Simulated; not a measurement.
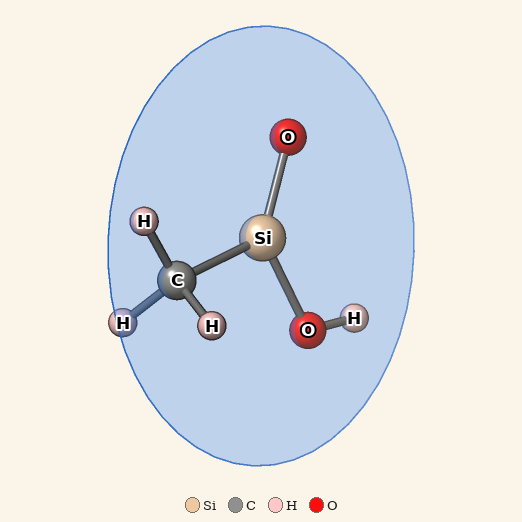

All proper rotation axes (lines) and mirror planes (discs) of the structure are drawn in. Distant atoms are faded towards the background colour. The computed structure is the end point of a PBE0-D4/def2-TZVP optimisation.

Name the symmetry elements and the point group.

It has 1 mirror plane. Point group Cs. The group has 2 operations. The geometry is achiral, and symmetry allows a dipole moment.

Cost: the PBE0-D4/def2-TZVP relaxation behind this (8 atoms in its input) took 12 s on 4 threads of Arm Neoverse V1. The host was shared, so the time is rough. The program was a development build.
